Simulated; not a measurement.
Consider CH₅OSSi···F.

```xyz
10

H    -0.0225    1.2505   -1.6049
O    -0.1242    0.1449   -1.2589
C     0.0094    0.1003   -0.0019
Si   -0.1117   -1.6212    0.8226
S     0.2884    1.4759    0.9494
H     0.2546    2.3147   -0.3252
F     0.1281    2.4269   -1.5919
H     0.0330   -1.4569    2.2859
H     0.9797   -2.4504    0.2590
H    -1.4350   -2.1847    0.4659
```

A transition-state structure; geometry: PBE0-D4/def2-TZVP.

Method: RKS PBE0-D4/def2-TZVPP.

Predict the electron density and electron localisation function between the atoms.

F7···H1 (1.19 Å): the density falls to about 1.1 e/Å³ on the way; the ELF peaks at about 0.85 between the atoms.
C–O (1.26 Å): ρ is about 3 e/Å³ halfway; the ELF peaks at about 0.85 between the atoms, as expected for a polar covalent bond.
C–S (1.70 Å): ρ at the midpoint is about 1.5 e/Å³; the ELF peaks at about 0.90 between the atoms: a covalent bond.
C–Si (1.91 Å): ρ is about 0.93 e/Å³ halfway; the ELF peaks at about 1 between the atoms; a shared electron pair.

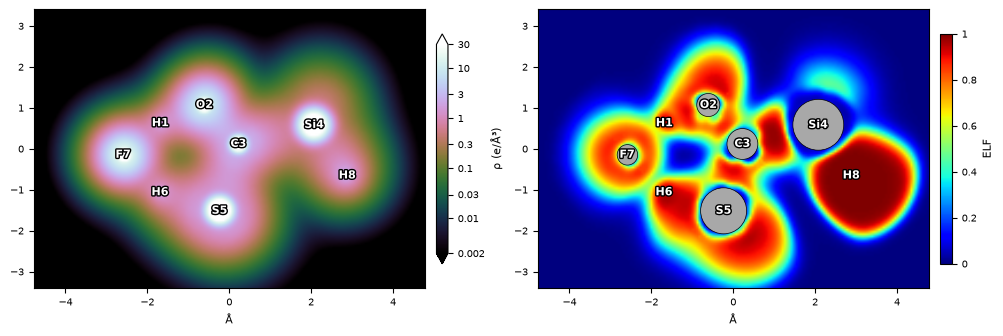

Computed electron density and electron localisation function on the plane of atoms H1, O2 and C3, in this order. Grey discs cover the atomic cores in the ELF map. 

Timing: the PBE0-D4/def2-TZVPP run behind this (10 atoms in its input) needed 7 s of wall time on 4 threads of Intel Xeon at 2.5 GHz. Command: `dft run in.yaml --threads 4 --pin off --events-out ev --progress --plain --max-ram 9574MiB`. The host was shared with other jobs. The program was a development build.
